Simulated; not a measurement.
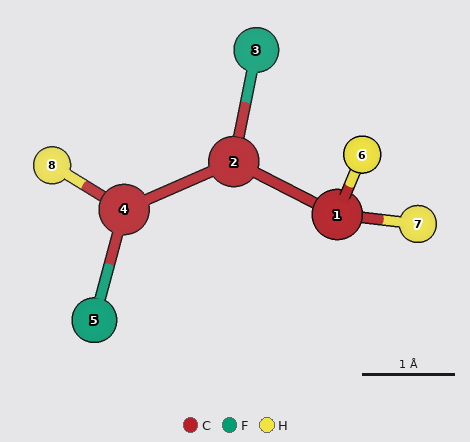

*The starting structure (ball-and-stick view, seen at a tilt; atoms are numbered from 1 in the order of the input).*

## Run report: C₃H₃F₂, geometry relaxation

System: C₃H₃F₂, multiplicity 2.
Method: B3LYP/def2-SVP, UKS.

Figures and captions count atoms from 1; the log counts them from 0 in places.

Output:
```
The last accepted step is kept in runs//last_step.txt (removed where the run ends without a failure and the disk answers)
Functional definition: B3LYP
  name "B3LYP"
  parameter a0 = 0.2
  parameter ax = 0.72
  parameter ac = 0.81
  exchange = (1 - a0 - ax)*slater_x + ax*b88_x + a0*exact_x
  correlation = (1 - ac)*vwn_rpa_c + ac*lyp_c
944 factors; integrals over basis functions are off by at most 3.7e-4 eV
mean field evaluation 1: about -8580.9837 eV, gradient 2.4e1 eV
mean field evaluation 2: about -8581.8672 eV, gradient 2.0e1 eV
mean field evaluation 4: about -8583.7198 eV, gradient 1.7e0 eV
mean field evaluation 8: about -8583.7666 eV, gradient 2.1e-1 eV
mean field evaluation 16: about -8583.7669 eV, gradient 2.0e-4 eV
mean field -8583.76685908 eV, -315.4476137851 hartree, gradient 4.9e-5 eV, S^2 0.752607; 0 other end points of the search recorded, 0 dependent functions left out
the calculation of the forces begins
reference -8583.76703857 eV, -315.4476203813 hartree; 20, 19 occupied and 65, 66 virtual orbitals, 944 factors
relax step   1: F+E_penalty+E_count = -8583.76685908 eV  Δ(F+E_penalty+E_count) = +0.000e0 eV  max|allowed force component| = 1.915e0 eV/Å  Δτ_max = 0.0000 Å  (33 SCF iters, accepted)
these checks for a lower state are left out or cut short: starts, cluster_reference, orbital_swaps, neighbouring_geometries, increment
944 factors; integrals over basis functions are off by at most 5.1e-4 eV
mean field -8583.99337366 eV, -315.4559380424 hartree, gradient 2.5e-5 eV, S^2 0.753268; 0 other end points of the search recorded, 0 dependent functions left out
[... from here on the field's lines of each further geometry are left out, up to the last ...]
relax step   2: F+E_penalty+E_count = -8583.99337366 eV  Δ(F+E_penalty+E_count) = -2.265e-1 eV  max|allowed force component| = 7.911e-1 eV/Å  Δτ_max = 0.1182 Å  (35 SCF iters, accepted)
relax step   3: F+E_penalty+E_count = -8584.00532890 eV  Δ(F+E_penalty+E_count) = -1.196e-2 eV  max|allowed force component| = 1.216e0 eV/Å  Δτ_max = 0.1999 Å  (40 SCF iters, accepted)
relax step   4: F+E_penalty+E_count = -8584.08219294 eV  Δ(F+E_penalty+E_count) = -7.686e-2 eV  max|allowed force component| = 2.324e-1 eV/Å  Δτ_max = 0.1009 Å  (36 SCF iters, accepted)
relax step   5: F+E_penalty+E_count = -8584.08371675 eV  Δ(F+E_penalty+E_count) = -1.524e-3 eV  max|allowed force component| = 2.320e-1 eV/Å  Δτ_max = 0.0314 Å  (35 SCF iters, accepted)
relax step   6: F+E_penalty+E_count = -8584.09746044 eV  Δ(F+E_penalty+E_count) = -1.374e-2 eV  max|allowed force component| = 3.875e-1 eV/Å  Δτ_max = 0.1101 Å  (37 SCF iters, accepted)
relax step   7: F+E_penalty+E_count = -8584.14998758 eV  Δ(F+E_penalty+E_count) = -5.253e-2 eV  max|allowed force component| = 9.325e-1 eV/Å  Δτ_max = 0.1987 Å  (37 SCF iters, accepted)
relax step   8: F+E_penalty+E_count = -8584.26834521 eV  Δ(F+E_penalty+E_count) = -1.184e-1 eV  max|allowed force component| = 1.320e0 eV/Å  Δτ_max = 0.1952 Å  (37 SCF iters, accepted)
relax step   9: F+E_penalty+E_count = -8584.48234501 eV  Δ(F+E_penalty+E_count) = -2.140e-1 eV  max|allowed force component| = 1.198e0 eV/Å  Δτ_max = 0.1956 Å  (36 SCF iters, accepted)
relax step  10: F+E_penalty+E_count = -8584.72576971 eV  Δ(F+E_penalty+E_count) = -2.434e-1 eV  max|allowed force component| = 7.739e-1 eV/Å  Δτ_max = 0.2000 Å  (35 SCF iters, accepted)
relax step  11: F+E_penalty+E_count = -8584.88426358 eV  Δ(F+E_penalty+E_count) = -1.585e-1 eV  max|allowed force component| = 3.625e-1 eV/Å  Δτ_max = 0.2000 Å  (34 SCF iters, accepted)
relax step  12: F+E_penalty+E_count = -8584.91946239 eV  Δ(F+E_penalty+E_count) = -3.520e-2 eV  max|allowed force component| = 8.280e-2 eV/Å  Δτ_max = 0.1318 Å  (33 SCF iters, accepted)
relax step  13: F+E_penalty+E_count = -8584.91997171 eV  Δ(F+E_penalty+E_count) = -5.093e-4 eV  max|allowed force component| = 2.644e-2 eV/Å  Δτ_max = 0.0138 Å  (34 SCF iters, accepted)
relax step  14: F+E_penalty+E_count = -8584.92005326 eV  Δ(F+E_penalty+E_count) = -8.154e-5 eV  max|allowed force component| = 1.512e-2 eV/Å  Δτ_max = 0.0035 Å  (28 SCF iters, accepted)
the calculation of the forces begins
reference -8584.92023797 eV, -315.4899996776 hartree; 20, 19 occupied and 65, 66 virtual orbitals, 944 factors
relax step  15: F+E_penalty+E_count = -8584.92006000 eV  Δ(F+E_penalty+E_count) = -6.740e-6 eV  max|allowed force component| = 4.877e-3 eV/Å  Δτ_max = 0.0007 Å  (23 SCF iters, accepted)
944 factors; integrals over basis functions are off by at most 4.0e-4 eV
mean field evaluation 128: about -8584.9201 eV, gradient 2.1e-2 eV
```

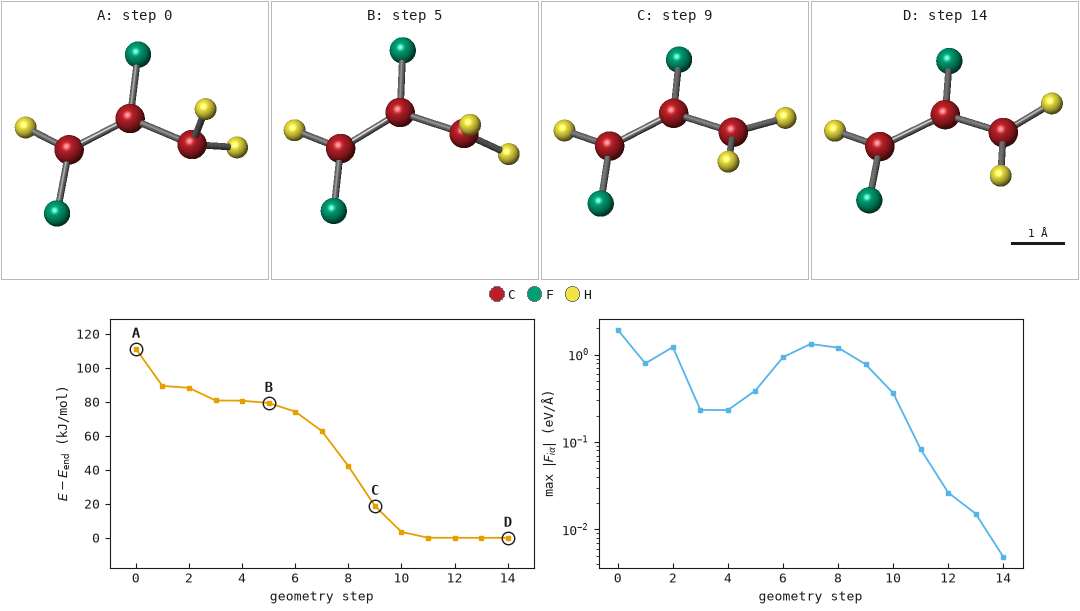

*Frames of the relaxation (ball-and-stick view, seen at a tilt) above the curves, on which the letters mark them (the first geometry is step 0 here and step 1 in the log).*

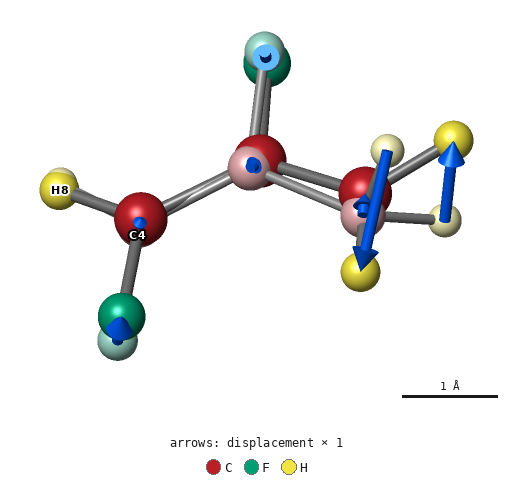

*Start (faint) and end (solid) with the displacements as blue arrows, at true length (ball-and-stick view, seen at a tilt). The two geometries are laid on each other by the best rigid fit.*

Over 14 geometry steps the energy falls by 111.3 kJ/mol. The largest force component goes from 1.9 to 0.0049 eV/Å. The atom that moves furthest after the best rigid fit is H6 (1.33 Å). By element the largest moves are H 1.33 Å, F 0.48 Å, C 0.26 Å. Among the contacts that change: C1–C2 1.476 → 1.374 Å, C2–C4 1.323 → 1.393 Å, C4–H8 1.082 → 1.091 Å, C4–F5 1.339 → 1.332 Å. Among the angles that change: H6–C1–H7 107.8° → 120.0°, C2–C1–H6 110.4° → 119.9°, C1–C2–F3 114.4° → 119.2°. (Atoms are counted from 1 in the order of the input.)

```
mean field -8584.92006000 eV, -315.4899931371 hartree, gradient 3.8e-5 eV, S^2 0.778792; 1 other end points of the search recorded, 0 dependent functions left out
the calculation of the forces begins
reference -8584.92023797 eV, -315.4899996776 hartree; 20, 19 occupied and 65, 66 virtual orbitals, 944 factors
Total energy: -8584.92023797 eV, -315.4899996776 hartree
Atom 0 at     0.173852    -0.849236    -0.739110 Å, force    -0.000145    -0.004877    -0.004010 eV/Å
Atom 1 at     0.574943     0.260553    -0.035669 Å, force     0.002850     0.001772     0.000391 eV/Å
Atom 2 at     1.789986     0.789977    -0.280543 Å, force    -0.000902     0.000241     0.000052 eV/Å
Atom 3 at    -0.149768     0.937542     0.943149 Å, force    -0.003596     0.002363     0.004265 eV/Å
Atom 4 at    -1.366860     0.509694     1.274723 Å, force     0.000782     0.000317    -0.000544 eV/Å
Atom 5 at    -0.805959    -1.286305    -0.549973 Å, force    -0.000157     0.000203     0.000051 eV/Å
Atom 6 at     0.833521    -1.292670    -1.485309 Å, force    -0.000151     0.000520     0.000774 eV/Å
Atom 7 at     0.207686     1.818345     1.479034 Å, force     0.001318    -0.000538    -0.000978 eV/Å
Dipole moment:    -0.044902    -0.003483     0.022461 e Å
```

Trajectory as extended XYZ (Å, eV, eV/Å), 15 frames, from step=1 to step=15:
```
8
Properties=species:S:1:pos:R:3:forces:R:3 step=1 energy=-8583.76686
C    -0.0836   -0.9056   -0.7071    1.9151   0.2437   0.0014
C     0.4636    0.1938    0.1109   -0.4944  -0.0534   0.0060
F     1.8039    0.3066    0.0672    0.3719  -0.1426  -0.1508
C    -0.1908    1.0618    0.8647   -0.6441   0.1659   0.1957
F    -1.5259    1.0182    0.9628   -0.0725   0.0079   0.0136
H     0.3243   -1.8647   -0.3768   -0.6053  -0.5456   0.2427
H     0.1890   -0.7701   -1.7573   -0.6788   0.0502  -0.5053
H     0.2769    1.8479    1.4419    0.2081   0.2739   0.1967
8
Properties=species:S:1:pos:R:3:forces:R:3 step=2 energy=-8583.99337
C     0.0260   -0.8984   -0.7122    0.7911  -0.4595  -0.4368
C     0.5110    0.2174    0.1249   -0.2158  -0.3417  -0.2509
F     1.8545    0.3564    0.1013    0.2436   0.0935   0.0491
C    -0.1891    1.0711    0.8719   -0.3229  -0.0615  -0.0156
F    -1.5257    0.9925    0.9427    0.0908   0.0114   0.0000
H     0.2360   -1.9420   -0.3620   -0.3708   0.6787  -0.0973
H     0.0934   -0.7823   -1.8247   -0.2890   0.0293   0.7193
H     0.2513    1.8731    1.4644    0.0730   0.0499   0.0322
8
Properties=species:S:1:pos:R:3:forces:R:3 step=3 energy=-8584.00533
C     0.1206   -0.8953   -0.7190    0.3288  -0.5790  -0.4854
C     0.5830    0.1953    0.0998    0.5649   1.2162   0.9102
F     1.9316    0.5063    0.2088   -0.6381  -0.7246  -0.5115
C    -0.1772    1.0164    0.8284   -0.0168   0.1700   0.1361
F    -1.5054    0.9270    0.8898   -0.1385  -0.1268  -0.0810
H     0.0940   -1.9202   -0.3344   -0.0381  -0.0085   0.0501
H    -0.0409   -0.7659   -1.7940   -0.0363   0.0403  -0.0293
H     0.2516    1.8245    1.4268   -0.0259   0.0124   0.0108
8
Properties=species:S:1:pos:R:3:forces:R:3 step=4 energy=-8584.08219
C     0.1401   -0.8964   -0.7220   -0.0244  -0.0739  -0.0507
C     0.5759    0.2170    0.1179    0.2017   0.0635   0.0288
F     1.9240    0.4264    0.1475   -0.2324  -0.0145   0.0067
C    -0.1827    1.0403    0.8474    0.0611   0.0064   0.0040
F    -1.5145    0.9224    0.8889    0.0222  -0.0376  -0.0330
H     0.1123   -1.9189   -0.3280   -0.0148   0.0477  -0.0028
H    -0.0231   -0.7573   -1.7970   -0.0020   0.0070   0.0445
H     0.2255    1.8544    1.4516   -0.0112   0.0014   0.0025
8
Properties=species:S:1:pos:R:3:forces:R:3 step=5 energy=-8584.08372
C     0.1397   -0.8956   -0.7228   -0.0067  -0.0259  -0.0237
C     0.5767    0.2187    0.1164    0.1949   0.0299   0.0002
F     1.9233    0.4367    0.1346   -0.2320  -0.0031  -0.0048
C    -0.1818    1.0371    0.8507    0.0113   0.0147   0.0239
F    -1.5140    0.9125    0.8987    0.0733  -0.0358  -0.0281
H     0.0824   -1.9125   -0.3212   -0.0415   0.0104   0.0194
H     0.0057   -0.7632   -1.8016    0.0178   0.0093   0.0087
H     0.2255    1.8542    1.4516   -0.0170   0.0005   0.0044
8
Properties=species:S:1:pos:R:3:forces:R:3 step=6 energy=-8584.09746
C     0.1516   -0.8906   -0.7245   -0.0636  -0.1665   0.0863
C     0.5923    0.2237    0.1128   -0.1331  -0.0956  -0.1108
F     1.9163    0.4727    0.1051    0.3875   0.0866  -0.0826
C    -0.1709    1.0270    0.8542   -0.0840   0.0501   0.1511
F    -1.4955    0.8615    0.9079   -0.1186   0.0079   0.0405
H    -0.0211   -1.8868   -0.2941   -0.0773   0.1577  -0.0572
H     0.0673   -0.7744   -1.8099    0.1060  -0.0158  -0.0033
H     0.2175    1.8547    1.4547   -0.0170  -0.0244  -0.0239
8
Properties=species:S:1:pos:R:3:forces:R:3 step=7 energy=-8584.14999
C     0.1603   -0.8834   -0.7272   -0.2197  -0.6193   0.3618
C     0.6114    0.2321    0.1022   -0.3311  -0.4190  -0.3257
F     1.9131    0.5400    0.0383    0.5965   0.1901  -0.2003
C    -0.1578    1.0047    0.8711   -0.2665   0.1043   0.2627
F    -1.4751    0.7853    0.9421   -0.0633   0.0352   0.1220
H    -0.2084   -1.8352   -0.2525    0.1134   0.9325  -0.5123
H     0.2076   -0.8087   -1.8271    0.1995  -0.1547   0.3203
H     0.2063    1.8531    1.4594   -0.0289  -0.0692  -0.0284
8
Properties=species:S:1:pos:R:3:forces:R:3 step=8 energy=-8584.26835
C     0.1688   -0.8806   -0.7277   -0.3632  -0.6236   0.4887
C     0.6180    0.2389    0.0859    0.0646  -0.6716  -0.6568
F     1.9157    0.6066   -0.0401   -0.1770   0.1256  -0.1568
C    -0.1549    0.9856    0.8886   -0.2942   0.1056   0.3639
F    -1.4648    0.7252    0.9985    0.1714   0.0328   0.0901
H    -0.3864   -1.7553   -0.2445    0.4674   1.3203  -0.7984
H     0.3627   -0.8761   -1.8232    0.1589  -0.2250   0.6861
H     0.1983    1.8436    1.4688   -0.0278  -0.0640  -0.0168
8
Properties=species:S:1:pos:R:3:forces:R:3 step=9 energy=-8584.48235
C     0.1769   -0.8756   -0.7219   -0.3978  -0.5708   0.1721
C     0.6116    0.2328    0.0648    0.1419  -0.6936  -0.8160
F     1.8784    0.6733   -0.1315   -0.2635   0.1333  -0.0821
C    -0.1524    0.9561    0.9176   -0.1138   0.2990   0.3911
F    -1.4508    0.6895    1.0567   -0.0072  -0.1149   0.1216
H    -0.5377   -1.6434   -0.2760    0.6433   1.1979  -0.8041
H     0.5291   -0.9700   -1.7815   -0.0213  -0.1966   1.0012
H     0.2022    1.8251    1.4781    0.0184  -0.0543   0.0162
8
Properties=species:S:1:pos:R:3:forces:R:3 step=10 energy=-8584.72577
C     0.1759   -0.8667   -0.7238   -0.2379  -0.3949  -0.0174
C     0.5969    0.2352    0.0253    0.0666  -0.3806  -0.4240
F     1.8411    0.7171   -0.2024   -0.2512   0.1373  -0.0709
C    -0.1514    0.9451    0.9357    0.1189   0.1753   0.2007
F    -1.4291    0.6400    1.1336   -0.1371  -0.1505   0.0884
H    -0.6537   -1.5216   -0.3532    0.5020   0.7739  -0.5284
H     0.6724   -1.0795   -1.6950   -0.1227  -0.1274   0.7406
H     0.2052    1.8182    1.4860    0.0612  -0.0331   0.0110
8
Properties=species:S:1:pos:R:3:forces:R:3 step=11 energy=-8584.88426
C     0.1768   -0.8573   -0.7277   -0.1024  -0.2237  -0.0928
C     0.5845    0.2458   -0.0095    0.1018  -0.0498  -0.1996
F     1.8039    0.7700   -0.2546   -0.0682   0.0250  -0.0438
C    -0.1484    0.9391    0.9431   -0.1389  -0.0509   0.0850
F    -1.4026    0.5613    1.1999    0.1237   0.0541   0.0895
H    -0.7533   -1.3781   -0.4505    0.2731   0.2768  -0.2308
H     0.7779   -1.2043   -1.5814   -0.1329  -0.0197   0.3625
H     0.2186    1.8114    1.4870   -0.0560  -0.0118   0.0300
8
Properties=species:S:1:pos:R:3:forces:R:3 step=12 energy=-8584.91946
C     0.1750   -0.8514   -0.7377    0.0373   0.0325  -0.0086
C     0.5781    0.2597   -0.0358   -0.0828  -0.0344   0.0227
F     1.7909    0.7917   -0.2803    0.0260  -0.0001  -0.0151
C    -0.1488    0.9352    0.9429   -0.0342  -0.0069  -0.0039
F    -1.3724    0.5176    1.2657    0.0327  -0.0242  -0.0156
H    -0.8021   -1.2908   -0.5364    0.0211   0.0013  -0.0267
H     0.8294   -1.2868   -1.4946   -0.0310  -0.0070   0.0330
H     0.2073    1.8128    1.4824    0.0309   0.0388   0.0143
8
Properties=species:S:1:pos:R:3:forces:R:3 step=13 energy=-8584.91997
C     0.1735   -0.8490   -0.7385   -0.0150  -0.0087   0.0019
C     0.5742    0.2605   -0.0345    0.0264  -0.0138  -0.0263
F     1.7902    0.7867   -0.2817   -0.0035   0.0205   0.0138
C    -0.1501    0.9381    0.9434    0.0166   0.0110   0.0047
F    -1.3666    0.5094    1.2740   -0.0197   0.0025   0.0111
H    -0.8055   -1.2879   -0.5494   -0.0003   0.0001  -0.0037
H     0.8341   -1.2891   -1.4856    0.0001  -0.0088  -0.0029
H     0.2077    1.8192    1.4787   -0.0047  -0.0029   0.0014
8
Properties=species:S:1:pos:R:3:forces:R:3 step=14 energy=-8584.92005
C     0.1737   -0.8497   -0.7391    0.0085   0.0151   0.0071
C     0.5750    0.2605   -0.0357   -0.0029   0.0008   0.0009
F     1.7899    0.7901   -0.2812   -0.0054  -0.0036   0.0022
C    -0.1496    0.9376    0.9435   -0.0003  -0.0083  -0.0087
F    -1.3671    0.5099    1.2741    0.0019   0.0018   0.0022
H    -0.8061   -1.2864   -0.5497   -0.0009  -0.0030  -0.0014
H     0.8339   -1.2924   -1.4852   -0.0023  -0.0036  -0.0019
H     0.2078    1.8182    1.4796    0.0014   0.0007  -0.0004
8
Properties=species:S:1:pos:R:3:forces:R:3 step=15 energy=-8584.92006
C     0.1739   -0.8492   -0.7391   -0.0001  -0.0049  -0.0040
C     0.5749    0.2606   -0.0357    0.0029   0.0018   0.0004
F     1.7900    0.7900   -0.2805   -0.0009   0.0002   0.0001
C    -0.1498    0.9375    0.9431   -0.0036   0.0024   0.0043
F    -1.3669    0.5097    1.2747    0.0008   0.0003  -0.0005
H    -0.8060   -1.2863   -0.5500   -0.0002   0.0002   0.0001
H     0.8335   -1.2927   -1.4853   -0.0002   0.0005   0.0008
H     0.2077    1.8183    1.4790    0.0013  -0.0005  -0.0010
```

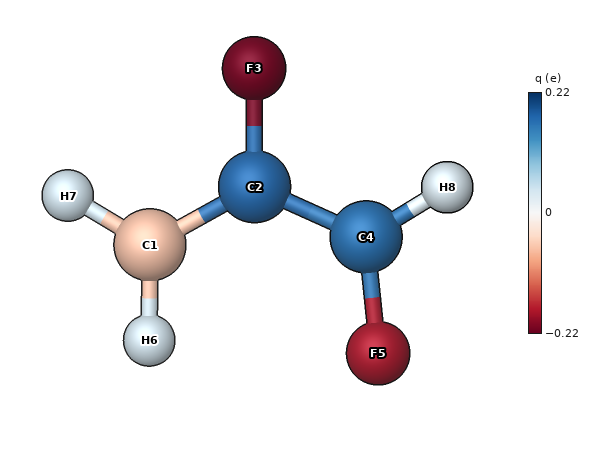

*Mulliken charges, as the colour of each atom (ball-and-stick view, seen on its broad side; atoms are numbered from 1 in the order of the input).*

By element: C −0.06 to +0.17, F −0.21 to −0.18 and H +0.03 to +0.04 e.

This output came from the following input.

Input file:
```yaml
crystal:
  periodic: [false, false, false]
  atoms:
    - {symbol: C, position_ang: [-0.083600, -0.905600, -0.707100]}
    - {symbol: C, position_ang: [0.463600, 0.193800, 0.110900]}
    - {symbol: F, position_ang: [1.803900, 0.306600, 0.067200]}
    - {symbol: C, position_ang: [-0.190800, 1.061800, 0.864700]}
    - {symbol: F, position_ang: [-1.525900, 1.018200, 0.962800]}
    - {symbol: H, position_ang: [0.324300, -1.864700, -0.376800]}
    - {symbol: H, position_ang: [0.189000, -0.770100, -1.757300]}
    - {symbol: H, position_ang: [0.276900, 1.847900, 1.441900]}
basis:
  gaussian: {orbitals: def2-SVP}
magnetization: {spin_polarized: true, initial_magnetization: 1}
hamiltonian: {xc: {name: B3LYP}}
relax: {}
```

Launched with:
```bash
dft run molecule.yaml --threads 1 --pin off --max-ram 3480MiB --events-out events.jsonl --progress --plain --runs-dir runs
```

Summary:

```json
{"quantity": "outcome", "value": "converged"}
{"quantity": "total energy", "value": "−315.490000 hartree"}
{"quantity": "basis functions", "value": "85"}
{"quantity": "largest force", "value": "0.006 eV/Å"}
{"quantity": "⟨S²⟩", "value": "0.779"}
{"quantity": "SCF solution under orbital rotations", "value": "stable"}
{"quantity": "dipole moment", "value": "0.24 D"}
{"quantity": "hardware", "value": "1 thread of Arm Neoverse V2, 24 GiB of memory available, shared host"}
{"quantity": "wall time", "value": "68 s"}
{"quantity": "peak memory", "value": "0.21 GiB"}
```
